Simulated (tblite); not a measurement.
# Geometry relaxation of C$_{2}$H$_{4}$OSSi

System: C$_{2}$H$_{4}$OSSi.
Method: GFN2-xTB geometry optimisation, gas phase (tblite 0.8.0).

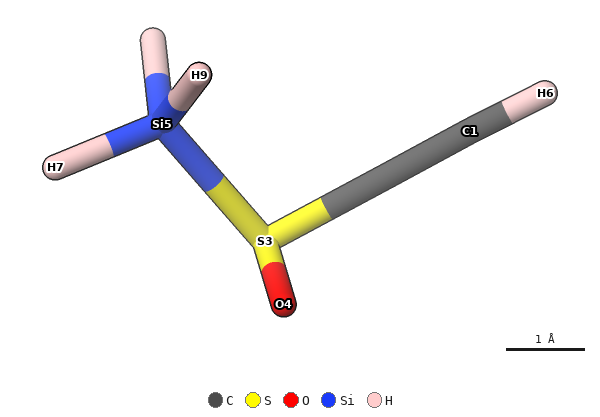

*The input geometry (stick view, seen on its broad side; atoms are numbered from 1 in the order of the input).*

Bond lengths as drawn: C–C 1.20 Å, C–H 1.08 Å, C–S 1.81 Å, H–Si 1.48 to 1.49 Å, O–S 1.50 Å and S–Si 2.13 Å.

### Input
```
{"job": {"xc": "GFN2-xTB", "basis": "xTB", "kind": "relax"}, "charge": 0, "multiplicity": 1}
C     -2.455500    -0.144300     0.209800
C     -1.436100     0.381600    -0.125500
S      0.115300     1.171400    -0.610600
O      0.182300     1.969100     0.654400
Si     1.491600    -0.402700    -0.212900
H     -3.387900    -0.589000     0.508500
H      2.893100     0.102000    -0.314800
H      1.337400    -1.456600    -1.249500
H      1.273500    -1.025500     1.115400
```

The first line tells a small driver script what to run in tblite; the rest is the geometry in Å.

Launched with:
```bash
OMP_NUM_THREADS=1 python <driver script> task.json out
```

### Output
```
step      E/eV     max force
  0    -414.80723    3.173
  1    -415.00727    3.163
  2    -415.12140    3.464
  3    -415.18920    0.587
  4    -415.20490    0.558
  5    -415.23156    0.391
  6    -415.23725    0.239
  7    -415.24260    0.264
  8    -415.24754    0.293
  9    -415.25284    0.252
 10    -415.25766    0.201
 11    -415.26192    0.162
 12    -415.26462    0.130
 13    -415.26582    0.085
 14    -415.26646    0.077
 15    -415.26717    0.104
 16    -415.26806    0.113
 17    -415.26911    0.100
 18    -415.27021    0.123
 19    -415.27125    0.112
 20    -415.27207    0.117
 21    -415.27262    0.078
 22    -415.27307    0.093
 23    -415.27373    0.132
 24    -415.27486    0.161
 25    -415.27626    0.142
 26    -415.27715    0.071
 27    -415.27748    0.041
 28    -415.27766    0.046
 29    -415.27796    0.080
 30    -415.27845    0.123
 31    -415.27908    0.132
 32    -415.27956    0.084
 33    -415.27981    0.041
 34    -415.28002    0.050
 35    -415.28036    0.093
 36    -415.28087    0.120
 37    -415.28141    0.105
 38    -415.28176    0.062
 39    -415.28192    0.035
 40    -415.28201    0.039
 41    -415.28214    0.062
 42    -415.28230    0.065
 43    -415.28242    0.039
 44    -415.28246    0.013
 45    -415.28248    0.013
 46    -415.28250    0.023
 47    -415.28253    0.027
 48    -415.28256    0.023
 49    -415.28258    0.009
 50    -415.28259    0.008
 51    -415.28259    0.008
 52    -415.28260    0.010
 53    -415.28261    0.013
 54    -415.28263    0.013
 55    -415.28265    0.010
 56    -415.28265    0.005
 57    -415.28266    0.006
 58    -415.28266    0.009
 59    -415.28267    0.012
 60    -415.28269    0.015
 61    -415.28272    0.012
 62    -415.28273    0.010
 63    -415.28274    0.010
 64    -415.28275    0.011
 65    -415.28276    0.017
 66    -415.28278    0.014
 67    -415.28283    0.024
 68    -415.28286    0.017
 69    -415.28286    0.008
 70    -415.28287    0.007
 71    -415.28288    0.014
 72    -415.28290    0.020
 73    -415.28292    0.020
 74    -415.28293    0.009
 75    -415.28294    0.007
 76    -415.28294    0.006
 77    -415.28295    0.008
 78    -415.28295    0.008
 79    -415.28296    0.010
 80    -415.28298    0.015
 81    -415.28299    0.018
 82    -415.28300    0.014
 83    -415.28300    0.007
 84    -415.28300    0.004
 85    -415.28300    0.003
 86    -415.28300    0.003
 87    -415.28300    0.002
```

### Trajectory as extended XYZ (Å, eV, eV/Å), 12 frames, from step=0 to step=87
```
9
Properties=species:S:1:pos:R:3:forces:R:3 step=0 energy=-414.80723
C    -2.4555   -0.1443    0.2098   -1.0000  -0.4750   0.2600
C    -1.4361    0.3816   -0.1255    1.2370  -0.3590  -1.3430
S     0.1153    1.1714   -0.6106   -2.7160   1.1020   1.2160
O     0.1823    1.9691    0.6544    1.0290   0.4980  -0.3950
Si    1.4916   -0.4027   -0.2129    1.5550  -2.0980   0.5280
H    -3.3879   -0.5890    0.5085    0.7180   0.4400  -0.1060
H     2.8931    0.1020   -0.3148   -0.6820   0.0620   0.0390
H     1.3374   -1.4566   -1.2495   -0.1350   0.4680   0.2010
H     1.2735   -1.0255    1.1154   -0.0050   0.3610  -0.3990
9
Properties=species:S:1:pos:R:3:forces:R:3 step=7 energy=-415.24260
C    -2.4623   -0.1467    0.1988   -0.0480  -0.0680  -0.0120
C    -1.4092    0.2749   -0.1981    0.2080   0.0280   0.1600
S     0.0359    1.2061   -0.5412    0.0710  -0.0580  -0.0900
O     0.2803    2.0492    0.6527    0.0010  -0.0680  -0.0380
Si    1.5251   -0.4794   -0.1982   -0.0140  -0.0440   0.0230
H    -3.3732   -0.5751    0.5117    0.0790   0.0280  -0.0710
H     2.8495    0.1361   -0.3103   -0.1950   0.0330   0.0210
H     1.3046   -1.4474   -1.2736   -0.0980   0.1200   0.0550
H     1.2628   -1.0118    1.1330   -0.0030   0.0290  -0.0480
9
Properties=species:S:1:pos:R:3:forces:R:3 step=15 energy=-415.26717
C    -2.4348   -0.1611    0.1812   -0.0720  -0.0550   0.0510
C    -1.3528    0.2435   -0.1473    0.0200   0.0590  -0.0100
S     0.0511    1.1927   -0.5489    0.0660   0.0200  -0.0170
O     0.3216    2.0505    0.6284    0.0250   0.0300  -0.0100
Si    1.5008   -0.4894   -0.1863    0.0310   0.0020  -0.0110
H    -3.3530   -0.5748    0.4825    0.0030  -0.0500  -0.0260
H     2.7930    0.1774   -0.3022   -0.0300  -0.0310   0.0110
H     1.2385   -1.4198   -1.2817   -0.0330   0.0290   0.0610
H     1.2494   -1.0130    1.1491   -0.0090  -0.0030  -0.0480
9
Properties=species:S:1:pos:R:3:forces:R:3 step=23 energy=-415.27373
C    -2.4157   -0.1864    0.1901   -0.0750  -0.0260  -0.0120
C    -1.3543    0.2753   -0.1291    0.0620   0.0170   0.0350
S     0.0593    1.2047   -0.5465    0.0350   0.1080  -0.0670
O     0.3681    2.0844    0.6048   -0.0270   0.0120   0.0210
Si    1.4909   -0.4828   -0.1815    0.0120  -0.0350  -0.0080
H    -3.3345   -0.6252    0.4515    0.0130  -0.0340   0.0140
H     2.7872    0.1743   -0.2938   -0.0260  -0.0440  -0.0050
H     1.1802   -1.4115   -1.2616    0.0100  -0.0030  -0.0150
H     1.2323   -1.0268    1.1410   -0.0050   0.0040   0.0360
9
Properties=species:S:1:pos:R:3:forces:R:3 step=31 energy=-415.27908
C    -2.3922   -0.2009    0.1807    0.1210   0.0360  -0.0390
C    -1.3406    0.3073   -0.1051   -0.0530  -0.0510  -0.0220
S     0.0696    1.2417   -0.5444   -0.0560  -0.0030   0.0360
O     0.3793    2.1337    0.5958    0.0140  -0.0050  -0.0060
Si    1.4641   -0.4884   -0.1781   -0.0490   0.0150   0.0400
H    -3.2883   -0.6886    0.4337   -0.0020   0.0040   0.0180
H     2.7755    0.1279   -0.2978    0.0550  -0.0020  -0.0070
H     1.1402   -1.4070   -1.2621   -0.0220  -0.0020  -0.0030
H     1.2059   -1.0198    1.1521   -0.0090   0.0080  -0.0170
9
Properties=species:S:1:pos:R:3:forces:R:3 step=39 energy=-415.28192
C    -2.3494   -0.2275    0.1769   -0.0060   0.0100  -0.0160
C    -1.3181    0.3134   -0.1180    0.0050   0.0120  -0.0110
S     0.0778    1.2746   -0.5433    0.0030  -0.0090   0.0100
O     0.3756    2.1635    0.6016   -0.0090  -0.0030   0.0050
Si    1.4403   -0.4770   -0.1700    0.0060  -0.0170  -0.0050
H    -3.2394   -0.7268    0.4292    0.0070  -0.0090   0.0140
H     2.7811    0.0723   -0.3085    0.0150   0.0170   0.0170
H     1.0827   -1.3852   -1.2516   -0.0280  -0.0180  -0.0110
H     1.1629   -1.0013    1.1586    0.0070   0.0160  -0.0040
9
Properties=species:S:1:pos:R:3:forces:R:3 step=47 energy=-415.28253
C    -2.3430   -0.2288    0.1711   -0.0140  -0.0040   0.0050
C    -1.3147    0.3162   -0.1257    0.0210   0.0100  -0.0140
S     0.0817    1.2793   -0.5434   -0.0030   0.0030   0.0000
O     0.3714    2.1638    0.6069    0.0030  -0.0030   0.0040
Si    1.4394   -0.4776   -0.1730   -0.0100  -0.0020   0.0080
H    -3.2260   -0.7352    0.4335   -0.0040  -0.0040   0.0010
H     2.7840    0.0662   -0.3038    0.0000   0.0040  -0.0030
H     1.0616   -1.3853   -1.2491   -0.0010  -0.0070  -0.0040
H     1.1591   -0.9925    1.1584    0.0070   0.0030   0.0020
9
Properties=species:S:1:pos:R:3:forces:R:3 step=55 energy=-415.28265
C    -2.3420   -0.2281    0.1690   -0.0040   0.0030   0.0020
C    -1.3158    0.3180   -0.1336   -0.0020  -0.0030   0.0060
S     0.0828    1.2807   -0.5431    0.0040   0.0000  -0.0010
O     0.3716    2.1577    0.6134   -0.0020  -0.0020   0.0020
Si    1.4372   -0.4786   -0.1725    0.0070   0.0040  -0.0060
H    -3.2244   -0.7346    0.4344    0.0030   0.0000  -0.0060
H     2.7803    0.0692   -0.3080   -0.0040  -0.0030  -0.0030
H     1.0598   -1.3894   -1.2468   -0.0010   0.0000   0.0060
H     1.1641   -0.9889    1.1620   -0.0010   0.0020   0.0000
9
Properties=species:S:1:pos:R:3:forces:R:3 step=63 energy=-415.28274
C    -2.3423   -0.2269    0.1647    0.0040  -0.0040   0.0000
C    -1.3148    0.3191   -0.1338   -0.0040  -0.0010   0.0020
S     0.0838    1.2834   -0.5389   -0.0010  -0.0010   0.0000
O     0.3739    2.1535    0.6226    0.0000   0.0010   0.0000
Si    1.4371   -0.4774   -0.1728    0.0000  -0.0010  -0.0020
H    -3.2226   -0.7385    0.4266   -0.0050   0.0030  -0.0030
H     2.7787    0.0698   -0.3222    0.0010  -0.0050   0.0020
H     1.0528   -1.3971   -1.2366   -0.0020   0.0020  -0.0030
H     1.1669   -0.9800    1.1652    0.0080   0.0050   0.0030
9
Properties=species:S:1:pos:R:3:forces:R:3 step=71 energy=-415.28288
C    -2.3428   -0.2303    0.1587    0.0090   0.0080  -0.0070
C    -1.3150    0.3201   -0.1313   -0.0070  -0.0040  -0.0010
S     0.0839    1.2862   -0.5315   -0.0010  -0.0010   0.0000
O     0.3773    2.1484    0.6353   -0.0010   0.0020  -0.0010
Si    1.4370   -0.4762   -0.1741   -0.0030  -0.0020   0.0060
H    -3.2261   -0.7412    0.4109   -0.0050  -0.0030   0.0030
H     2.7789    0.0644   -0.3409    0.0070   0.0010  -0.0040
H     1.0393   -1.4045   -1.2254   -0.0030   0.0040  -0.0020
H     1.1811   -0.9609    1.1730    0.0040  -0.0040   0.0040
9
Properties=species:S:1:pos:R:3:forces:R:3 step=79 energy=-415.28296
C    -2.3463   -0.2292    0.1539    0.0010   0.0000   0.0010
C    -1.3162    0.3192   -0.1312   -0.0030  -0.0060  -0.0040
S     0.0842    1.2845   -0.5282   -0.0020   0.0040   0.0040
O     0.3746    2.1463    0.6395    0.0000   0.0070   0.0000
Si    1.4391   -0.4759   -0.1715    0.0070  -0.0070  -0.0020
H    -3.2304   -0.7399    0.4050    0.0020   0.0020  -0.0010
H     2.7811    0.0625   -0.3514   -0.0090  -0.0020   0.0010
H     1.0327   -1.4038   -1.2205    0.0010   0.0020   0.0070
H     1.1947   -0.9577    1.1792    0.0020  -0.0010  -0.0060
9
Properties=species:S:1:pos:R:3:forces:R:3 step=87 energy=-415.28300
C    -2.3465   -0.2295    0.1506   -0.0010  -0.0010   0.0000
C    -1.3158    0.3192   -0.1318    0.0020   0.0000   0.0000
S     0.0849    1.2862   -0.5243   -0.0010   0.0000   0.0000
O     0.3718    2.1485    0.6438    0.0000   0.0000   0.0000
Si    1.4396   -0.4758   -0.1703    0.0010  -0.0010   0.0000
H    -3.2311   -0.7406    0.3987    0.0010   0.0010  -0.0010
H     2.7810    0.0598   -0.3605   -0.0020   0.0000   0.0000
H     1.0252   -1.4059   -1.2136    0.0000   0.0010   0.0000
H     1.2044   -0.9558    1.1823    0.0000   0.0000   0.0000
```

### Results in brief

- outcome: converged
- total energy: −415.2830 eV
- hardware: 1 CPU thread, shared host
- wall time: 1.1 s
- peak memory: 0.18 GiB

Hardware: one thread of AMD EPYC 7571. The machine was shared with other jobs.
